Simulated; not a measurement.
Run report: ZrF$_{4}$, molecular dynamics

The run: molecular dynamics of ZrF$_{4}$. Method and program: RKS BLYP-D4/def2-SVP.

One setting was made poor on purpose. It belongs to a series of runs on one base structure; here: dynamics from the start. Figures and captions count atoms from 1; the log counts them from 0 in places.

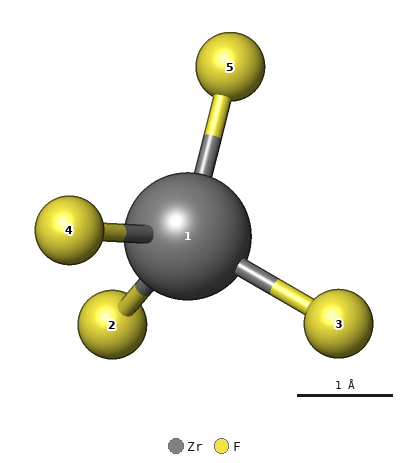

Fig. 1: The starting structure (ball-and-stick view, seen at a tilt; atoms are numbered from 1 in the order of the input). Sticks mark near contacts. Bond lengths as drawn: F–Zr 1.92 Å.

Input:
```yaml
crystal:
  periodic: [false, false, false]
  atoms:
    - { symbol: Zr, position_ang: [0.000414, 0.0, 0.000427] }
    - { symbol: F, position_ang: [0.000116, 0.0, 1.917574] }
    - { symbol: F, position_ang: [1.807992, 0.0, -0.638441] }
    - { symbol: F, position_ang: [-0.903311, 1.565296, -0.63873] }
    - { symbol: F, position_ang: [-0.903311, -1.565296, -0.63873] }
basis:
  gaussian: { orbitals: def2-SVP }
hamiltonian:
  xc: blyp
  dispersion: d4
md:
  timestep: 12.0
  n_steps: 40
  ensemble: nvt_nose_hoover
  temperature: 1000.0
  initial_velocities: maxwell_boltzmann
  seed: 93166
```

Machine: 1 thread of Arm Neoverse V2, 24 GiB of memory available, shared host.

Command:
```bash
dft run input.yaml --threads 1 --pin off --max-ram 2048MiB --backend cpu --events-out ev --progress --plain --runs-dir out
```

The program's output:
```
Engine: dft, aarch64-unknown-linux-gnu
Functional definition: BLYP
  parameter beta = 0.0042
  parameter a = 0.04918
  parameter b = 0.132
  parameter c = 0.2533
  parameter d = 0.349
  exchange = b88_x(beta = beta)
  correlation = lyp_c(a = a, b = b, c = c, d = d)
870 factors; their error is unknown
mean field evaluation 1: about -12139.0979 eV, gradient 7.3e1 eV
mean field evaluation 2: about -12032.1099 eV, gradient 2.7e2 eV
mean field evaluation 4: about -12147.3793 eV, gradient 7.4e0 eV
mean field evaluation 8: about -12147.5047 eV, gradient 9.4e-2 eV
mean field -12147.46483322 eV, -446.4110987734 hartree, gradient 7.8e-5 eV, S^2 0.000000; 0 other end points of the search recorded, 0 dependent functions left out
the calculation of the forces begins
reference -12147.46520850 eV, -446.4111125646 hartree; 24, 24 occupied and 63, 63 virtual orbitals, 870 factors
md step     0: t =     0.00 fs  T =  1000.0 K  F+E_penalty+E_count = -12147.64398858 eV  E_kin = 0.387780 eV  conserved = -12147.25620859 eV  (23 SCF iters)
these checks for a lower state are left out or cut short: starts, cluster_reference, orbital_swaps, neighbouring_geometries, increment
870 factors; their error is unknown
mean field evaluation 16: about -12147.0077 eV, gradient 1.1e1 eV
mean field -12147.28351998 eV, -446.4044356347 hartree, gradient 2.7e-5 eV, S^2 0.000000; 0 other end points of the search recorded, 0 dependent functions left out
[... from here on the field's lines of each further geometry are left out, up to the last ...]
md step     1: t =    12.00 fs  T =   801.6 K  F+E_penalty+E_count = -12147.46748736 eV  E_kin = 0.310848 eV  conserved = -12147.15686194 eV  (30 SCF iters, 13 dispersion substeps)
md step     2: t =    24.00 fs  T =   615.3 K  F+E_penalty+E_count = -12147.41666110 eV  E_kin = 0.238593 eV  conserved = -12147.17998376 eV  (32 SCF iters, 13 dispersion substeps)
md step     3: t =    36.00 fs  T =   247.1 K  F+E_penalty+E_count = -12147.24143203 eV  E_kin = 0.095823 eV  conserved = -12147.15032412 eV  (30 SCF iters, 13 dispersion substeps)
md step     4: t =    48.00 fs  T =   168.8 K  F+E_penalty+E_count = -12147.26572787 eV  E_kin = 0.065447 eV  conserved = -12147.20816464 eV  (33 SCF iters, 13 dispersion substeps)
md step     5: t =    60.00 fs  T =   126.2 K  F+E_penalty+E_count = -12147.21652580 eV  E_kin = 0.048931 eV  conserved = -12147.17927100 eV  (27 SCF iters, 13 dispersion substeps)
md step     6: t =    72.00 fs  T =   376.2 K  F+E_penalty+E_count = -12147.28616681 eV  E_kin = 0.145867 eV  conserved = -12147.16160188 eV  (34 SCF iters, 13 dispersion substeps)
md step     7: t =    84.00 fs  T =   659.7 K  F+E_penalty+E_count = -12147.36134617 eV  E_kin = 0.255799 eV  conserved = -12147.15127307 eV  (31 SCF iters, 13 dispersion substeps)
md step     8: t =    96.00 fs  T =  1107.8 K  F+E_penalty+E_count = -12147.51737315 eV  E_kin = 0.429576 eV  conserved = -12147.18017953 eV  (29 SCF iters, 13 dispersion substeps)
md step     9: t =   108.00 fs  T =  1341.7 K  F+E_penalty+E_count = -12147.55190849 eV  E_kin = 0.520289 eV  conserved = -12147.18926742 eV  (28 SCF iters, 13 dispersion substeps)
md step    10: t =   120.00 fs  T =  1053.3 K  F+E_penalty+E_count = -12147.34382708 eV  E_kin = 0.408455 eV  conserved = -12147.15353832 eV  (29 SCF iters, 13 dispersion substeps)
md step    11: t =   132.00 fs  T =   792.8 K  F+E_penalty+E_count = -12147.21368314 eV  E_kin = 0.307444 eV  conserved = -12147.16905005 eV  (33 SCF iters, 13 dispersion substeps)
md step    12: t =   144.00 fs  T =   182.8 K  F+E_penalty+E_count = -12146.84594132 eV  E_kin = 0.070868 eV  conserved = -12147.06166112 eV  (31 SCF iters, 13 dispersion substeps)
md step    13: t =   156.00 fs  T =   328.6 K  F+E_penalty+E_count = -12147.00914579 eV  E_kin = 0.127436 eV  conserved = -12147.18148518 eV  (33 SCF iters, 13 dispersion substeps)
md step    14: t =   168.00 fs  T =   527.7 K  F+E_penalty+E_count = -12146.99200745 eV  E_kin = 0.204643 eV  conserved = -12147.10947176 eV  (31 SCF iters, 13 dispersion substeps)
md step    15: t =   180.00 fs  T =  1428.6 K  F+E_penalty+E_count = -12147.40955225 eV  E_kin = 0.553987 eV  conserved = -12147.22307248 eV  (26 SCF iters, 13 dispersion substeps)
md step    16: t =   192.00 fs  T =  1920.0 K  F+E_penalty+E_count = -12147.48555796 eV  E_kin = 0.744537 eV  conserved = -12147.16568910 eV  (28 SCF iters, 15 dispersion substeps)
md step    17: t =   204.00 fs  T =  1798.4 K  F+E_penalty+E_count = -12147.34292806 eV  E_kin = 0.697390 eV  conserved = -12147.10532343 eV  (30 SCF iters, 15 dispersion substeps)
md step    18: t =   216.00 fs  T =  1275.3 K  F+E_penalty+E_count = -12147.09033808 eV  E_kin = 0.494528 eV  conserved = -12147.06714408 eV  (32 SCF iters, 15 dispersion substeps)
md step    19: t =   228.00 fs  T =  1022.0 K  F+E_penalty+E_count = -12147.10163145 eV  E_kin = 0.396312 eV  conserved = -12147.17973696 eV  (33 SCF iters, 15 dispersion substeps)
md step    20: t =   240.00 fs  T =   346.0 K  F+E_penalty+E_count = -12146.71936440 eV  E_kin = 0.134156 eV  conserved = -12147.06107795 eV  (32 SCF iters, 15 dispersion substeps)
md step    21: t =   252.00 fs  T =   373.6 K  F+E_penalty+E_count = -12146.76419512 eV  E_kin = 0.144892 eV  conserved = -12147.09803730 eV  (36 SCF iters, 15 dispersion substeps)
md step    22: t =   264.00 fs  T =   475.3 K  F+E_penalty+E_count = -12146.76519376 eV  E_kin = 0.184299 eV  conserved = -12147.06526242 eV  (29 SCF iters, 15 dispersion substeps)
md step    23: t =   276.00 fs  T =  1199.8 K  F+E_penalty+E_count = -12147.07767040 eV  E_kin = 0.465260 eV  conserved = -12147.11029380 eV  (32 SCF iters, 15 dispersion substeps)
md step    24: t =   288.00 fs  T =  1869.8 K  F+E_penalty+E_count = -12147.31553937 eV  E_kin = 0.725078 eV  conserved = -12147.10688794 eV  (31 SCF iters, 15 dispersion substeps)
md step    25: t =   300.00 fs  T =  1943.1 K  F+E_penalty+E_count = -12147.31568849 eV  E_kin = 0.753501 eV  conserved = -12147.08400877 eV  (29 SCF iters, 15 dispersion substeps)
md step    26: t =   312.00 fs  T =  1753.4 K  F+E_penalty+E_count = -12147.25053043 eV  E_kin = 0.679930 eV  conserved = -12147.07928545 eV  (30 SCF iters, 15 dispersion substeps)
md step    27: t =   324.00 fs  T =  1372.5 K  F+E_penalty+E_count = -12147.21500364 eV  E_kin = 0.532224 eV  conserved = -12147.16848527 eV  (32 SCF iters, 15 dispersion substeps)
md step    28: t =   336.00 fs  T =   702.4 K  F+E_penalty+E_count = -12146.90919133 eV  E_kin = 0.272386 eV  conserved = -12147.10381141 eV  (32 SCF iters, 15 dispersion substeps)
md step    29: t =   348.00 fs  T =   285.2 K  F+E_penalty+E_count = -12146.55717989 eV  E_kin = 0.110597 eV  conserved = -12146.90604232 eV  (34 SCF iters, 15 dispersion substeps)
md step    30: t =   360.00 fs  T =   855.0 K  F+E_penalty+E_count = -12146.88184213 eV  E_kin = 0.331562 eV  conserved = -12147.00549736 eV  (30 SCF iters, 15 dispersion substeps)
md step    31: t =   372.00 fs  T =  1254.3 K  F+E_penalty+E_count = -12146.94995854 eV  E_kin = 0.486390 eV  conserved = -12146.91219156 eV  (31 SCF iters, 15 dispersion substeps)
md step    32: t =   384.00 fs  T =  1883.8 K  F+E_penalty+E_count = -12147.40505308 eV  E_kin = 0.730489 eV  conserved = -12147.10764661 eV  (27 SCF iters, 15 dispersion substeps)
md step    33: t =   396.00 fs  T =  1474.3 K  F+E_penalty+E_count = -12147.19006538 eV  E_kin = 0.571685 eV  conserved = -12147.02091482 eV  (29 SCF iters, 15 dispersion substeps)
md step    34: t =   408.00 fs  T =  1640.0 K  F+E_penalty+E_count = -12147.40972250 eV  E_kin = 0.635966 eV  conserved = -12147.13637737 eV  (32 SCF iters, 15 dispersion substeps)
md step    35: t =   420.00 fs  T =   861.1 K  F+E_penalty+E_count = -12146.99021677 eV  E_kin = 0.333934 eV  conserved = -12146.97872362 eV  (32 SCF iters, 15 dispersion substeps)
md step    36: t =   432.00 fs  T =   653.8 K  F+E_penalty+E_count = -12147.04601195 eV  E_kin = 0.253545 eV  conserved = -12147.08965163 eV  (32 SCF iters, 15 dispersion substeps)
md step    37: t =   444.00 fs  T =   224.2 K  F+E_penalty+E_count = -12146.82230267 eV  E_kin = 0.086950 eV  conserved = -12147.01894019 eV  (31 SCF iters, 15 dispersion substeps)
md step    38: t =   456.00 fs  T =   604.9 K  F+E_penalty+E_count = -12147.08972375 eV  E_kin = 0.234577 eV  conserved = -12147.12874325 eV  (33 SCF iters, 15 dispersion substeps)
md step    39: t =   468.00 fs  T =   716.9 K  F+E_penalty+E_count = -12147.00415953 eV  E_kin = 0.277997 eV  conserved = -12146.98583915 eV  (32 SCF iters, 15 dispersion substeps)
the calculation of the forces begins
reference -12147.06456522 eV, -446.3963891956 hartree; 24, 24 occupied and 63, 63 virtual orbitals, 870 factors
870 factors; their error is unknown
mean field evaluation 352: about -12147.1013 eV, gradient 1.6e0 eV
mean field -12147.06418491 eV, -446.3963752197 hartree, gradient 6.5e-6 eV, S^2 0.000000; 1 other end points of the search recorded, 0 dependent functions left out
the calculation of the forces begins
reference -12147.06456522 eV, -446.3963891956 hartree; 24, 24 occupied and 63, 63 virtual orbitals, 870 factors
md step    40: t =   480.00 fs  T =  1190.6 K  F+E_penalty+E_count = -12147.23771333 eV  E_kin = 0.461687 eV  conserved = -12147.01658348 eV  (27 SCF iters, 15 dispersion substeps)
```

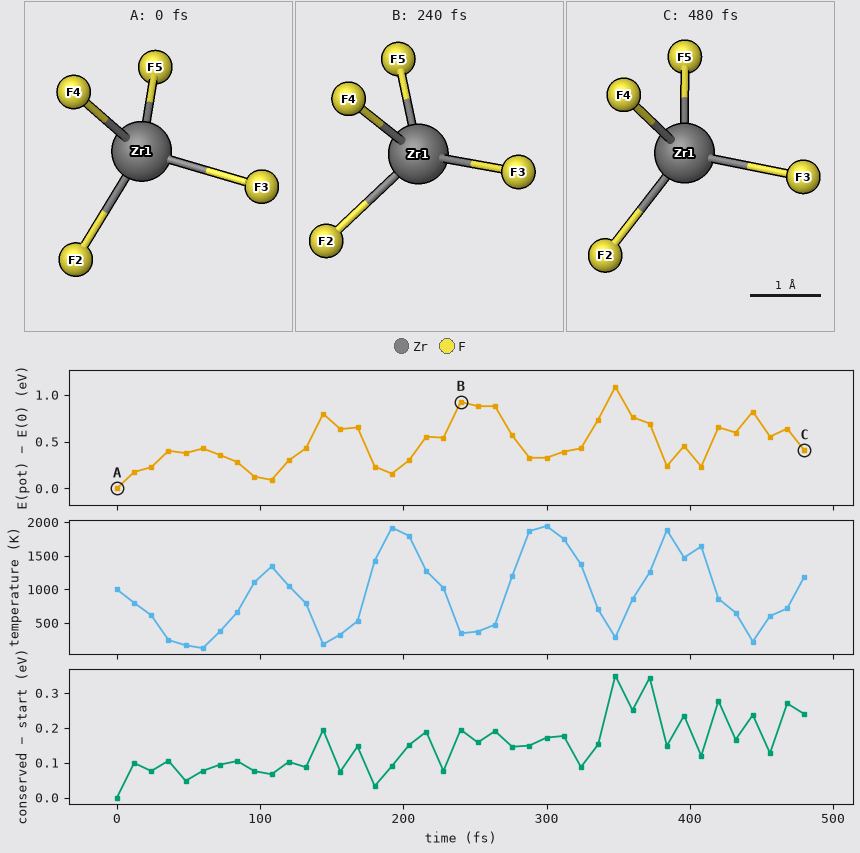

Fig. 2: Frames of the molecular dynamics (ball-and-stick, seen at a tilt) above the curves, on which the letters mark them. The trajectory kept here has 41 frames over 480 fs. The temperature starts at 1000 K, ranges from 126 to 1943 K and averages 1032 K over the second half. The potential energy ends 0.406 eV above its first value. The conserved quantity stays within 0.35 eV. After an unweighted best fit of the last frame on the first, the root-mean-square displacement is 0.19 Å.

```
Total energy: -12147.23809363 eV, -446.4027662472 hartree
Atom 0 at     0.036819    -0.057231     0.038997 Å, force    -0.298668     0.295478    -1.224196 eV/Å
Atom 1 at    -0.229234     0.028826     1.979413 Å, force     0.387767    -0.081469    -1.109762 eV/Å
Atom 2 at     1.860927     0.158723    -0.772676 Å, force    -1.611902    -0.618708     1.046818 eV/Å
Atom 3 at    -0.651224     1.595291    -0.716587 Å, force     0.146896    -0.953934     0.590804 eV/Å
Atom 4 at    -1.153784    -1.508043    -0.673673 Å, force     1.375907     1.358633     0.696335 eV/Å
Dipole moment:     0.118151    -0.175460     0.153914 e Å
```

Trajectory as extended XYZ (Å, eV, eV/Å), 18 of the 41 frames kept, from step=0 to step=40:
```
5
Properties=species:S:1:pos:R:3:forces:R:3 step=0 time_fs=0.0 energy=-12147.64399 temperature=1000.0
Zr    0.0004    0.0000    0.0004    0.0003   0.0000   0.0001
F     0.0001    0.0000    1.9176    0.0001   0.0000  -0.0049
F     1.8080    0.0000   -0.6384   -0.0047   0.0000   0.0017
F    -0.9033    1.5653   -0.6387    0.0022  -0.0036   0.0015
F    -0.9033   -1.5653   -0.6387    0.0022   0.0036   0.0015
5
Properties=species:S:1:pos:R:3:forces:R:3 step=2 time_fs=24.0 energy=-12147.41666 temperature=615.3
Zr    0.0590   -0.0621    0.0020   -0.5550   0.5820   1.3110
F    -0.1770    0.0869    1.9769    0.4755  -0.2619  -1.6256
F     1.8312    0.2068   -0.7554   -0.4516  -0.4017   0.3211
F    -0.8498    1.4944   -0.6069    0.0194  -0.0323  -0.0394
F    -1.0840   -1.4897   -0.6203    0.5117   0.1139   0.0329
5
Properties=species:S:1:pos:R:3:forces:R:3 step=5 time_fs=60.0 energy=-12147.21653 temperature=126.2
Zr    0.0882   -0.0941    0.0276   -1.1876   0.7837  -0.9836
F    -0.2326    0.1100    1.8512    0.1500   0.0160   1.9325
F     1.7462    0.2953   -0.7812    1.4923  -0.1955  -0.3956
F    -0.8066    1.4505   -0.6001   -0.2388   0.3760  -0.1402
F    -1.1271   -1.4042   -0.5987   -0.2159  -0.9802  -0.4131
5
Properties=species:S:1:pos:R:3:forces:R:3 step=7 time_fs=84.0 energy=-12147.36135 temperature=659.7
Zr    0.0439   -0.0563    0.0123    0.3083  -0.0410   0.8078
F    -0.1537    0.0831    1.9988    0.3865  -0.2426  -1.8088
F     1.8520    0.2088   -0.7760   -1.3409  -0.5079   0.7414
F    -0.8278    1.4948   -0.6274   -0.1571   0.1614  -0.0558
F    -1.0779   -1.5164   -0.6509    0.8031   0.6300   0.3154
5
Properties=species:S:1:pos:R:3:forces:R:3 step=9 time_fs=108.0 energy=-12147.55191 temperature=1341.7
Zr   -0.0084    0.0011    0.0056   -1.5026   1.0962   0.4760
F     0.0462   -0.0132    1.9118   -0.0393  -0.0068   0.4121
F     1.7348   -0.0258   -0.6114    1.9410  -0.0016  -0.6862
F    -0.8925    1.5854   -0.6690    0.1115  -0.2363   0.1223
F    -0.8448   -1.5518   -0.6547   -0.5106  -0.8516  -0.3242
5
Properties=species:S:1:pos:R:3:forces:R:3 step=12 time_fs=144.0 energy=-12146.84594 temperature=182.8
Zr   -0.0778    0.0773    0.0006   -1.5471   0.9810  -2.5606
F     0.2646   -0.1125    1.7659    0.0497  -0.0457   3.9821
F     1.6661   -0.3210   -0.4183    2.5886   0.3175  -1.0325
F    -0.9826    1.6677   -0.6902    0.1195  -0.0753   0.0924
F    -0.5708   -1.6052   -0.6568   -1.2107  -1.1776  -0.4814
5
Properties=species:S:1:pos:R:3:forces:R:3 step=14 time_fs=168.0 energy=-12146.99201 temperature=527.7
Zr   -0.0859    0.0862   -0.0286    2.2126  -2.2629   1.6766
F     0.2741   -0.1018    1.9590   -0.9417   0.4981  -2.2021
F     1.8018   -0.3201   -0.4452   -1.4445   0.9830  -0.0884
F    -1.0114    1.6812   -0.6779    0.4046  -0.6074   0.2025
F    -0.6485   -1.6730   -0.6948   -0.2310   1.3892   0.4113
5
Properties=species:S:1:pos:R:3:forces:R:3 step=16 time_fs=192.0 energy=-12147.48556 temperature=1920.0
Zr   -0.0033    0.0021   -0.0006   -0.8069   0.7677  -0.8580
F     0.0488    0.0330    1.8518   -0.0396  -0.0419   2.1020
F     1.7722   -0.0716   -0.5560    1.7038   0.0303  -0.6245
F    -0.9380    1.5485   -0.6138   -0.1658   0.4434  -0.1990
F    -0.8636   -1.5200   -0.6755   -0.6915  -1.1996  -0.4205
5
Properties=species:S:1:pos:R:3:forces:R:3 step=19 time_fs=228.0 energy=-12147.10163 temperature=1022.0
Zr    0.1068   -0.1174    0.0370   -1.3432   1.2001  -2.6493
F    -0.2686    0.1648    1.8239    0.0871   0.0290   2.3079
F     1.8029    0.3105   -0.7852    0.2768  -0.4407   0.1855
F    -0.8355    1.4520   -0.5751    0.4193  -0.4696   0.1350
F    -1.2080   -1.3635   -0.6376    0.5599  -0.3188   0.0209
5
Properties=species:S:1:pos:R:3:forces:R:3 step=21 time_fs=252.0 energy=-12146.76419 temperature=373.6
Zr    0.1303   -0.1511    0.0285   -1.8015   2.1286   0.7116
F    -0.3880    0.1936    1.9517    1.0854  -0.6486  -1.8161
F     1.7986    0.4377   -0.8747   -0.7302  -1.0159   0.7577
F    -0.7497    1.4352   -0.5938    0.2757  -0.5798   0.1977
F    -1.2831   -1.3412   -0.6163    1.1706   0.1157   0.1491
5
Properties=species:S:1:pos:R:3:forces:R:3 step=24 time_fs=288.0 energy=-12147.31554 temperature=1869.8
Zr    0.0502   -0.0645    0.0200   -2.1284   1.7703   1.3833
F    -0.1751    0.0288    1.9277    0.2884  -0.0734   0.1806
F     1.7039    0.1871   -0.7378    2.7787  -0.0973  -0.9645
F    -0.7368    1.5407   -0.6730   -0.1575  -0.0997   0.1150
F    -1.0294   -1.4471   -0.6092   -0.7813  -1.4999  -0.7144
5
Properties=species:S:1:pos:R:3:forces:R:3 step=26 time_fs=312.0 energy=-12147.25053 temperature=1753.4
Zr   -0.0565    0.0502    0.0109    2.3473  -2.5474  -0.3947
F     0.0603   -0.0995    1.9633   -0.2634   0.3135  -1.2131
F     1.8730   -0.1262   -0.6328   -2.5013   0.4246   0.8149
F    -0.8243    1.6498   -0.7094   -0.0954  -0.0572   0.1304
F    -0.8342   -1.6652   -0.6695    0.5128   1.8665   0.6624
5
Properties=species:S:1:pos:R:3:forces:R:3 step=28 time_fs=336.0 energy=-12146.90919 temperature=702.4
Zr   -0.0778    0.0832   -0.0266   -1.4677   1.3518   1.8889
F     0.2498   -0.1694    1.8617   -0.6372   0.4214  -0.0433
F     1.6435   -0.3591   -0.3940    3.2737   0.1265  -1.1724
F    -0.9259    1.7212   -0.7038    0.2353  -0.3619   0.0811
F    -0.5902   -1.5921   -0.6325   -1.4041  -1.5378  -0.7543
5
Properties=species:S:1:pos:R:3:forces:R:3 step=31 time_fs=372.0 energy=-12146.94996 temperature=1254.3
Zr   -0.0405    0.0464   -0.0253   -1.9142   2.9216   0.2157
F     0.1779   -0.0424    1.8064   -0.2116  -0.0055   2.4832
F     1.6929   -0.3133   -0.3799    3.9032  -0.2265  -1.2576
F    -0.9572    1.6410   -0.6254   -0.0080   0.2877  -0.2026
F    -0.7157   -1.5082   -0.6759   -1.7693  -2.9772  -1.2387
5
Properties=species:S:1:pos:R:3:forces:R:3 step=33 time_fs=396.0 energy=-12147.19007 temperature=1474.3
Zr    0.0145   -0.0115   -0.0095    0.2355  -0.6850   0.2090
F    -0.0288    0.1084    1.9862    0.0325  -0.2706  -2.0684
F     1.9630   -0.0904   -0.5770   -2.3947   0.1360   0.6013
F    -0.9393    1.5905   -0.5871    0.7520  -0.9676   0.2583
F    -1.0607   -1.5531   -0.7729    1.3748   1.7872   0.9997
5
Properties=species:S:1:pos:R:3:forces:R:3 step=35 time_fs=420.0 energy=-12146.99022 temperature=861.1
Zr    0.0834   -0.1029    0.0082   -0.6480   1.0296   1.7375
F    -0.2385    0.2028    1.8430    0.2015  -0.2198   1.3508
F     1.7830    0.1464   -0.6629    2.8256   0.0133  -1.0485
F    -0.8005    1.4267   -0.5369   -0.7003   1.6827  -0.7991
F    -1.1408   -1.2816   -0.6788   -1.6788  -2.5057  -1.2407
5
Properties=species:S:1:pos:R:3:forces:R:3 step=38 time_fs=456.0 energy=-12147.08972 temperature=604.9
Zr    0.0805   -0.1245    0.0463    1.0764   1.1997  -1.3692
F    -0.3198    0.1494    1.8543    0.0947  -0.0318   1.6159
F     1.8015    0.2924   -0.7969   -0.1532  -0.7288   0.4816
F    -0.6568    1.4607   -0.6253   -0.5205   0.7261  -0.2247
F    -1.2077   -1.3048   -0.6506   -0.4974  -1.1652  -0.5036
5
Properties=species:S:1:pos:R:3:forces:R:3 step=40 time_fs=480.0 energy=-12147.23771 temperature=1190.6
Zr    0.0368   -0.0572    0.0390   -0.2987   0.2955  -1.2242
F    -0.2292    0.0288    1.9794    0.3878  -0.0815  -1.1098
F     1.8609    0.1587   -0.7727   -1.6119  -0.6187   1.0468
F    -0.6512    1.5953   -0.7166    0.1469  -0.9539   0.5908
F    -1.1538   -1.5080   -0.6737    1.3759   1.3586   0.6963
```

Summary:

```json
{"quantity": "outcome", "value": "finished"}
{"quantity": "mean temperature over the second half", "value": "1032 K"}
{"quantity": "trajectory", "value": "40 steps, 480 fs"}
{"quantity": "ensemble", "value": "nvt_nose_hoover"}
{"quantity": "temperature in the input", "value": "1000.0 K"}
{"quantity": "time step", "value": "12.0 fs"}
{"quantity": "potential energy (last step)", "value": "−12147.2381 eV"}
{"quantity": "mean-field energy (last step)", "value": "−12147.0646 eV"}
{"quantity": "largest force (length of the vector) (last step)", "value": "2.055 eV/Å"}
{"quantity": "wall time", "value": "2.1 min"}
{"quantity": "peak memory", "value": "0.15 GiB"}
```

Notes:

A deliberately poor setting: time step. So short a trajectory is not equilibrated.
